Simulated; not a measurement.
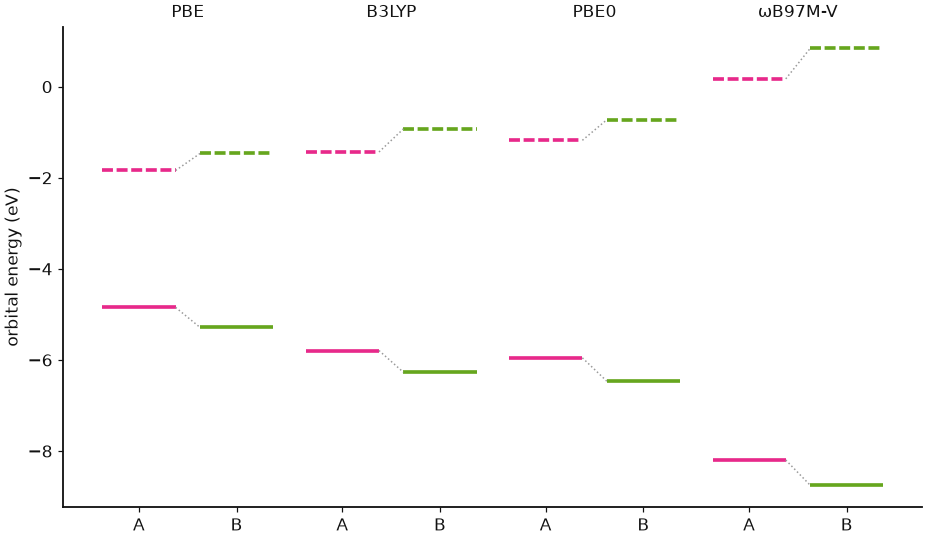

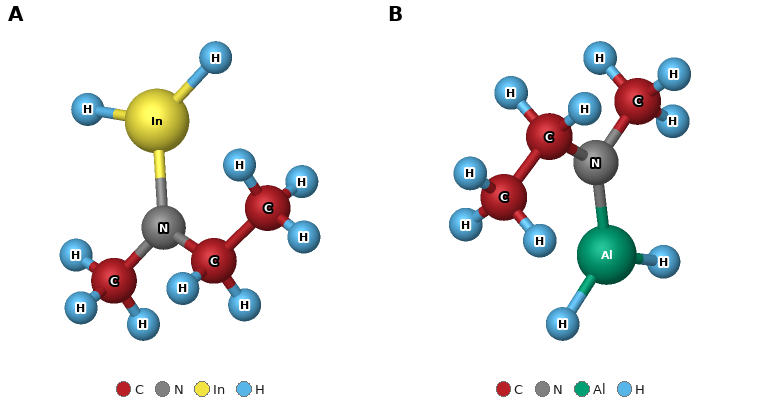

One change: A, C₃H₁₀InN (SMILES CC[N](C)[InH2]), becomes B, C₃H₁₀AlN (SMILES CC[N](C)[AlH2]). InH₂ on N is replaced by AlH₂. HOMO (solid) and LUMO (dashed) computed in def2-TZVPP at PBE0-D4/def2-TZVP geometries, both minima by their frequencies, gas phase. Empty levels above zero depend strongly on the basis.

What does the change do to HOMO and LUMO?

Answer. PBE: the HOMO falls by 0.44 eV, the LUMO rises by 0.37 eV, and the separation goes from 3.01 to 3.82 eV. B3LYP: the HOMO falls by 0.48 eV, the LUMO rises by 0.51 eV, and the separation goes from 4.36 to 5.34 eV. PBE0: the HOMO falls by 0.51 eV, the LUMO rises by 0.45 eV, and the separation goes from 4.78 to 5.74 eV. ωB97M-V: the HOMO falls by 0.55 eV, the LUMO rises by 0.67 eV, and the separation goes from 8.37 to 9.59 eV.

Do the functionals agree on the effect?

Answer. They agree on the direction for both levels; the HOMO shift lies between −0.55 and −0.44 eV and the LUMO shift between 0.37 and 0.67 eV, while the separations themselves differ by up to 5.8 eV between functionals.

Known limits of this run: core potentials past krypton; spin-orbit coupling is left out, and with In it can shift these values; one conformer of each flexible molecule.
